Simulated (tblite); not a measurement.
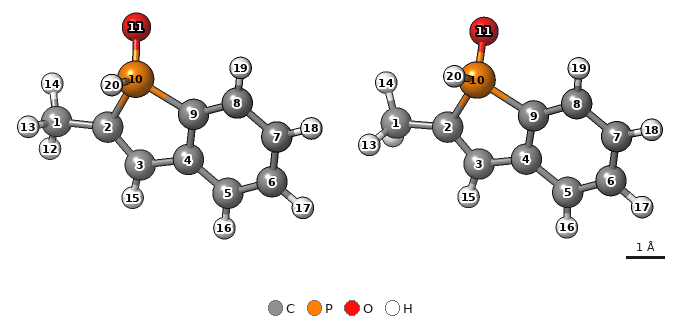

Two geometries of C9H9OP, drawn at one scale. One is the start of a relaxation, the other its converged end. The picture is a ball-and-stick view, seen at a tilt.

Method: tblite, GFN2-xTB geometry optimisation, gas phase. 

Question: Which one is relaxed?

Answer: The left one is the relaxed one. The largest move after the best rigid fit is that of H13, 0.50 Å. By element the largest moves are H 0.50 Å, O 0.34 Å, C 0.06 Å, P 0.05 Å. Some distances before and after: C4–C9 1.362 → 1.404 Å, C2–C3 1.304 → 1.339 Å, C3–C4 1.425 → 1.456 Å, C2–P10 1.796 → 1.823 Å. Bond angles that change, for instance: C2–P10–H20 111.7° → 104.8°, C9–P10–O11 113.5° → 120.2°, C2–P10–O11 113.1° → 118.8°. Groups turn about C1–C2 by about 25°. Over 101 geometry steps the energy falls by 0.336 eV. The run took 0.73 s on 1 thread of Intel(R) Xeon(R) 6975P-C (shared host).
